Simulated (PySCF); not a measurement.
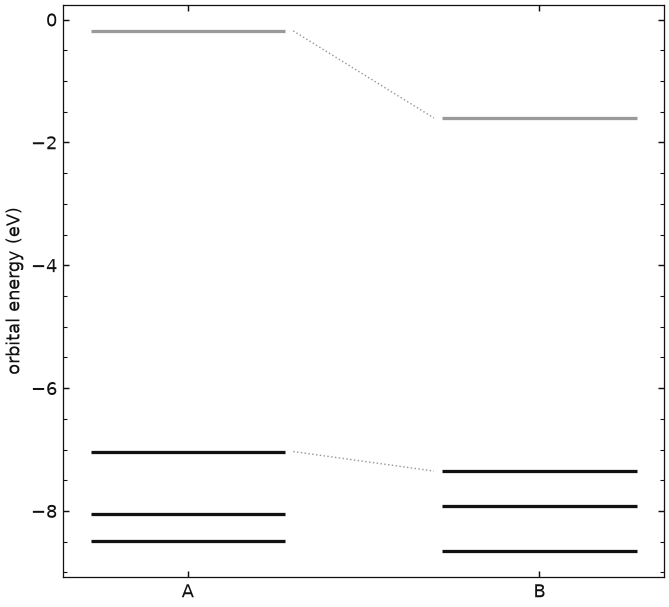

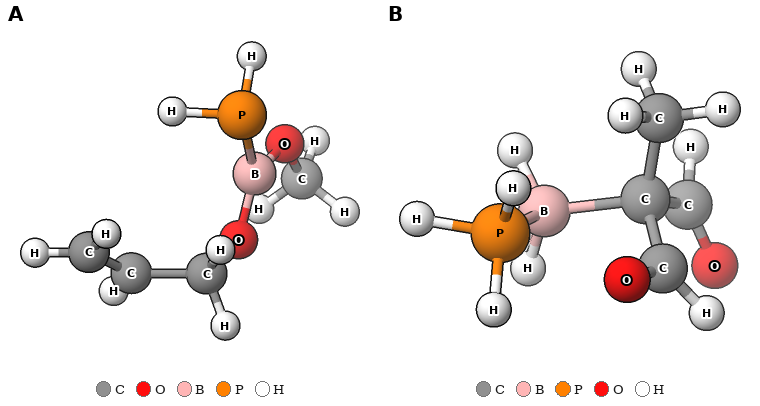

Related molecules: A is C₄H₁₀BO₂P, SMILES C=CCOB(P)OC; B is C₄H₁₀BO₂P, SMILES CC([BH2-][PH3+])(C=O)C=O. Frontier orbital energies, PBE0/def2-SVPD with PySCF 2.14.0, at a GFN2-xTB geometry (no frequency check); drawn are at most three filled levels and, in grey, the LUMO with any level within 0.03 eV of it; dotted lines join the HOMOs and the LUMOs.

Q: What does the change do to the frontier levels?

A: From A to B the HOMO falls by 0.32 eV and the LUMO falls by 1.42 eV, so the separation goes from 6.85 to 5.75 eV.

Limits of at least one run: one conformer of a flexible molecule; the tight-binding geometry is rougher than a DFT one and adds to the error.

Time and hardware: of two timed runs behind this (TDDFT PBE0/def2-SVPD; inputs of 18 atoms), the shorter took 98 s of wall time and the longer 1.9 min, on one thread of Arm Neoverse N1. The hosts were shared, so the times are rough.
